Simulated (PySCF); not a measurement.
# C4H4ClNOS: a tour of settings, part 2 of 2

PySCF 2.14.0. Atoms count from 0. The steps go on from the part before.

## 5. Shielding tensors: PBE0/Sadlej pVTZ

What the job is given:

```
{"job": {"kind": "nmr", "xc": "PBE0", "basis": "Sadlej pVTZ", "pop": false}, "charge": 0, "multiplicity": 1}
C     -2.152914     0.389558     0.422199
O     -1.339308    -0.540485    -0.258785
C     -0.020280    -0.335982    -0.224550
C      0.926885    -1.122872    -0.816374
N      2.204831    -0.716378    -0.645425
C      2.289776     0.349865     0.052787
Cl     3.738794     1.120902     0.452527
S      0.744554     1.001341     0.600214
H     -1.910264     0.415188     1.489237
H     -3.177966     0.052523     0.283042
H     -2.031708     1.394622     0.005794
H      0.728798    -2.008968    -1.386692
```

Method: GIAO PBE0/Sadlej pVTZ NMR shielding, non-relativistic, gas phase.

The log of the run:

```text
coarse grid: 12224 points
cycle   1  E = -1142.5407098157  dE =  1.627e+00  |g| = 5.972e-01  |ddm| = 3.754e+01
cycle   2  E = -1142.3656038111  dE =  1.751e-01  |g| = 1.075e+00  |ddm| = 4.333e+00
cycle   3  E = -1142.6111456017  dE = -2.455e-01  |g| = 1.160e-01  |ddm| = 3.274e+00
cycle   4  E = -1142.6130692026  dE = -1.924e-03  |g| = 8.221e-02  |ddm| = 5.312e-01
cycle   5  E = -1142.6146785657  dE = -1.609e-03  |g| = 1.364e-02  |ddm| = 2.953e-01
cycle   6  E = -1142.6147161880  dE = -3.762e-05  |g| = 5.801e-03  |ddm| = 8.134e-02
cycle   7  E = -1142.6147234028  dE = -7.215e-06  |g| = 2.306e-03  |ddm| = 3.830e-02
final grid: 112016 points
cycle   8  E = -1142.6393823605  dE = -3.032e-05  |g| = 9.169e-03  |ddm| = 3.397e-01
cycle   9  E = -1142.6393683186  dE =  1.404e-05  |g| = 1.208e-02  |ddm| = 1.041e-01
cycle  10  E = -1142.6393993105  dE = -3.099e-05  |g| = 1.629e-03  |ddm| = 4.657e-02
cycle  11  E = -1142.6393999230  dE = -6.125e-07  |g| = 4.127e-04  |ddm| = 7.694e-03
cycle  12  E = -1142.6393999541  dE = -3.113e-08  |g| = 1.732e-04  |ddm| = 2.885e-03
cycle  13  E = -1142.6393999610  dE = -6.873e-09  |g| = 4.071e-05  |ddm| = 6.964e-04
cycle  14  E = -1142.6393999614  dE = -4.425e-10  |g| = 9.246e-06  |ddm| = 2.652e-04
converged SCF energy = -1142.6393999614

GIAO shielding tensors (ppm)
atom      isotropic    diamagn.    paramagn.     s11        s22        s33       span
  0 C      134.892     164.879     -29.987     96.484    107.517    200.675    104.191
  1 O      249.949     329.655     -79.705    144.644    300.308    304.896    160.251
  2 C       26.010     245.400    -219.391    -18.933     34.035     62.927     81.860
  3 C       74.836     321.801    -246.965     28.239     76.532    119.738     91.499
  4 N      -59.944     146.090    -206.034   -325.506    -55.784    201.458    526.964
  5 C       47.325     316.659    -269.334    -27.105     74.740     94.338    121.443
  6 Cl     687.221    1155.754    -468.534    445.957    594.485   1021.220    575.263
  7 S      278.051    1067.530    -789.478     61.600    362.747    409.807    348.207
  8 H       28.069      20.384       7.685     24.818     26.166     33.224      8.405
  9 H       27.580      29.858      -2.278     23.287     26.062     33.392     10.106
 10 H       28.065      20.457       7.609     24.824     26.141     33.230      8.406
 11 H       24.868      38.218     -13.350     22.165     24.324     28.114      5.949
```

Run time: 37 s. Hardware: 1 thread of Arm Neoverse V1, shared host; peak memory 0.91 GiB.

This run: δ C2 171.4, C5 150.0, C3 122.5, C0 62.5, H11 7.22, H8 4.18 ppm (means over like atoms).

## 6. J couplings: OPBE/pcSseg-1

Same as in step 5 but for these lines:

```diff
@@ -1,2 +1,2 @@
-{"job": {"kind": "nmr", "xc": "PBE0", "basis": "Sadlej pVTZ", "pop": false}, "charge": 0, "multiplicity": 1}
+{"job": {"kind": "j", "xc": "OPBE", "basis": "pcSseg-1", "scf": {"conv": 1e-07, "level_shift": 0.3}}, "charge": 0, "multiplicity": 1}
 C     -2.152914     0.389558     0.422199
```

Method: OPBE/pcSseg-1 indirect spin-spin coupling, non-relativistic, gas phase.

The log of the run:

```text
final grid: 112016 points
cycle   1  E = -1142.7671535777  dE =  1.470e+00  |g| = 8.071e-01  |ddm| = 3.477e+00
cycle   2  E = -1142.7446780496  dE =  2.248e-02  |g| = 9.846e-01  |ddm| = 1.302e+00
cycle   3  E = -1142.9040519520  dE = -1.594e-01  |g| = 3.013e-01  |ddm| = 4.248e-01
cycle   4  E = -1142.9225070589  dE = -1.846e-02  |g| = 8.807e-02  |ddm| = 1.997e-01
cycle   5  E = -1142.9242406893  dE = -1.734e-03  |g| = 1.304e-02  |ddm| = 7.585e-02
cycle   6  E = -1142.9243137411  dE = -7.305e-05  |g| = 6.128e-03  |ddm| = 2.279e-02
cycle   7  E = -1142.9243268233  dE = -1.308e-05  |g| = 2.286e-03  |ddm| = 9.408e-03
cycle   8  E = -1142.9243289050  dE = -2.082e-06  |g| = 9.595e-04  |ddm| = 4.306e-03
cycle   9  E = -1142.9243294011  dE = -4.961e-07  |g| = 3.469e-04  |ddm| = 1.984e-03
cycle  10  E = -1142.9243295210  dE = -1.199e-07  |g| = 1.846e-04  |ddm| = 9.840e-04
cycle  11  E = -1142.9243295596  dE = -3.855e-08  |g| = 1.232e-04  |ddm| = 5.378e-04
level shift removed, Fock matrix diagonalised once more
converged SCF energy = -1142.9243295596

Indirect spin-spin couplings (Hz)
  i      j    bonds     total        FC       PSO       DSO        SD
  0 C    1 O    1     14.505    15.427    -0.797    -0.125         -
  0 C    2 C    2     -2.707    -2.340    -0.360    -0.006         -
  0 C    3 C    3      2.654     2.655     0.085    -0.086         -
  0 C    4 N    4      0.189     0.160     0.009     0.032    -0.011
  0 C    7 S    3      3.111     3.125    -0.026     0.011         -
  0 C    8 H    1    140.238   139.133     0.251     0.854         -
  0 C    9 H    1    141.874   140.864     0.244     0.766         -
  0 C   10 H    1    140.216   139.111     0.252     0.853         -
  0 C   11 H    4     -0.239    -0.202     0.305    -0.342         -
  1 O    2 C    1     19.418    15.398     4.201    -0.182         -
  1 O    3 C    2    -10.176   -11.139     0.968    -0.005         -
  1 O    4 N    3     -1.046    -0.838    -0.050    -0.017    -0.140
  1 O    5 C    3     -1.546    -1.871     0.290     0.035         -
  1 O    8 H    2     -0.677    -0.107    -0.667     0.097         -
  1 O    9 H    2    -10.315    -9.736    -0.622     0.043         -
  1 O   10 H    2     -0.694    -0.126    -0.665     0.096         -
  1 O   11 H    3      0.912     0.776     0.159    -0.023         -
  2 C    3 C    1     91.263    97.011    -6.126     0.378         -
  2 C    4 N    2      1.833     1.564     0.036    -0.018     0.252
  2 C    5 C    2     15.985    16.036    -0.167     0.116         -
  2 C    7 S    1    -11.336    -6.773    -4.633     0.070         -
  2 C    8 H    3      1.402     1.461    -0.167     0.107         -
  2 C    9 H    3      9.958    10.025     0.449    -0.516         -
  2 C   10 H    3      1.347     1.408    -0.164     0.103         -
  2 C   11 H    2      7.501     8.418    -0.745    -0.172         -
  3 C    4 N    1     -8.070   -10.882     3.121    -0.119    -0.189
  3 C    5 C    2     -2.676    -3.709     0.994     0.040         -
  3 C    7 S    2      1.774     2.033    -0.261     0.002         -
  3 C    8 H    4      0.231     0.291     0.193    -0.254         -
  3 C    9 H    4     -0.232    -0.181     0.266    -0.317         -
  3 C   10 H    4      0.238     0.299     0.194    -0.255         -
  3 C   11 H    1    175.129   173.651     0.325     1.152         -
  4 N    5 C    1    -16.045   -19.094     4.336    -0.141    -1.145
  4 N    7 S    2      2.979     0.867     2.121     0.003    -0.012
  4 N    8 H    5      0.215     0.142    -0.050     0.102     0.021
  4 N   10 H    5      0.216     0.143    -0.051     0.103     0.021
  4 N   11 H    2     -7.488    -8.027     0.473     0.091    -0.025
  5 C    7 S    1    -16.969   -12.394    -4.648     0.073         -
  5 C    8 H    5      0.572     0.711     0.040    -0.179         -
  5 C    9 H    5     -0.373    -0.291     0.209    -0.291         -
  5 C   10 H    5      0.578     0.717     0.042    -0.180         -
  5 C   11 H    3     20.784    20.477     0.819    -0.512         -
  7 S    8 H    4     -0.325    -0.430     0.025     0.080         -
  7 S    9 H    4      0.285     0.347     0.029    -0.092         -
  7 S   10 H    4     -0.314    -0.418     0.024     0.079         -
  7 S   11 H    3      0.198     0.321     0.021    -0.145         -
  8 H    9 H    2    -12.211   -12.088     2.371    -2.493         -
  8 H   10 H    2     -8.735    -8.783     2.173    -2.125         -
  8 H   11 H    5     -0.481    -0.277     0.993    -1.197         -
  9 H   10 H    2    -12.229   -12.107     2.369    -2.491         -
 10 H   11 H    5     -0.483    -0.279     0.994    -1.198         -
```

It took 25 s on 1 thread of Arm Neoverse V1, shared host; peak memory 0.62 GiB.

The basis is not made for couplings: without tight functions at the nuclei these values are rough.

Couplings of 1 Hz or more, nine at most for each number of bonds, with means over like pairs (isotopes 13C, 1H, 15N, 17O, 33S):

```
  pair  bonds  J (Hz)  Fermi contact (Hz)  dihedral (°)
C3–H11      1   175.1               173.7             –
 C0–H8      1   140.8               139.7             –
 C2–C3      1    91.3                97.0             –
 O1–C2      1    19.4                15.4             –
 C5–S7      1   -17.0               -12.4             –
 N4–C5      1   -16.0               -19.1             –
 C0–O1      1    14.5                15.4             –
 C2–S7      1   -11.3                -6.8             –
 C3–N4      1    -8.1               -10.9             –
 C2–C5      2    16.0                16.0             –
 H8–H9      2   -11.1               -11.0             –
 O1–C3      2   -10.2               -11.1             –
C2–H11      2     7.5                 8.4             –
N4–H11      2    -7.5                -8.0             –
 O1–H8      2    -3.9                -3.3             –
 N4–S7      2     3.0                 0.9             –
 C0–C2      2    -2.7                -2.3             –
 C3–C5      2    -2.7                -3.7             –
C5–H11      3    20.8                20.5          -180
 C2–H8      3     4.2                 4.3             –
 C0–S7      3     3.1                 3.1             0
 C0–C3      3     2.7                 2.7           180
 O1–C5      3    -1.5                -1.9           180
 O1–N4      3    -1.0                -0.8          -180
```

The spin-dipole term was solved for some atoms only; pairs without it lack that part.

The response was solved for the nuclei of C, H, N alone, so couplings that need other nuclei can be missing.

Quadrupole couplings from the field gradients of the same density:

```
atom  isotope  eQq/h (MHz)     η
 Cl6     35Cl        -75.3  0.08
  S7      33S        -27.6  0.93
  O1      17O        -11.1  0.79
  N4      14N       -4.125  0.02
```

Joined with the shifts from before (PBE0/pcSseg-1, unscaled), the couplings predict the line list below for 600 MHz. Couplings to quadrupolar nuclei are left out.

1H NMR δ 6.98 (s, 1H), 3.97 (s, 3H).

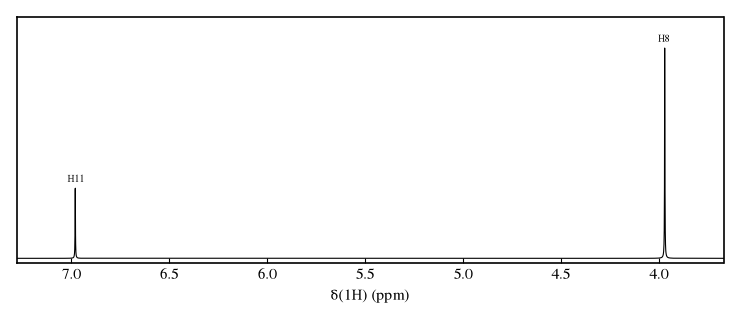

Simulated proton spectrum at 600 MHz, by exact diagonalisation of each spin system; lines 1.2 Hz wide, exchangeable protons uncoupled.

## 7. Side by side: NMR shifts

Shifts (ppm) of some atoms, chosen among heavy atoms and hydrogens apart, means over like atoms, with basis size and wall time:

```csv
run,C2,C5,C3,H11,H8,O1,N4,functions,time
PBE0/pcSseg-1,171.8,144.8,121.1,6.98,3.97,98.4,356.5,170,20 s
PBE0/Sadlej pVTZ,171.4,150.0,122.5,7.22,4.18,87.6,332.5,244,37 s
```

## 8. Results

This closing draws on all 2 parts.

| quantity | value |
| --- | --- |
| 13C shifts against TMS (PBE0/pcSseg-1) | 171.8, 144.8, 121.1, 62.5 ppm |
| 1H shifts against TMS (PBE0/pcSseg-1, means over atoms taken as alike) | 6.98, 3.97 ppm |
| 17O shifts against H2O (PBE0/pcSseg-1) | 98.4 ppm |
| 15N shifts against NH3 (PBE0/pcSseg-1) | 356.5 ppm |
| 35Cl shifts against HCl (PBE0/pcSseg-1) | 269 ppm |
| 33S shifts against CS2 (PBE0/pcSseg-1) | 241 ppm |
| lowest singlet (PBE0/def2-SVPD) | 4.74 eV (262 nm), f = 0.000 |
| brightest single state of those computed | state 2, 4.91 eV, f = 0.185 |
| lowest triplet | 3.33 eV |
| largest coupling of the table (OPBE/pcSseg-1) | 1J(C,H) C3–H11, 175.1 Hz |
| range of the shift of N4 | 332.5 to 356.5 ppm |
| property runs in this session | 5, of which 1 failed and 0 gave unsound results |

**Reading.** Single values in the summary come from the first run of each kind that ended normally (PBE0/pcSseg-1; PBE0/def2-SVPD; OPBE/pcSseg-1), which need not be the best level. At PBE0/pcSseg-1: Shielding is most anisotropic at Cl6 (span 571 ppm, paramagnetic term -464 ppm). NICS(1)zz of -21 ppm above the planar ring from C2 marks a diatropic (aromatic) ring current. The first singlet state (HOMO→LUMO+1 0.99) lies at 4.74 eV and is dark; of the 6 states computed, the strongest absorption comes from state 2 at 4.91 eV. The lowest triplet lies 1.41 eV below the lowest singlet (triplets in Tamm-Dancoff, singlets in full TDDFT). Of the pairs tabulated at OPBE/pcSseg-1, C3–H11 couples most strongly (175.1 Hz; Fermi contact 173.7 Hz). Couplings across rotatable bonds belong to this one conformer; where others are populated, the observed values are averages. Among the atoms with a shift in every run: In ppm, N4 moves most: its shift spreads over 24.1 ppm, from 332.5 (PBE0/Sadlej pVTZ) to 356.5 (PBE0/pcSseg-1). Couplings from bases without tight functions are rough.
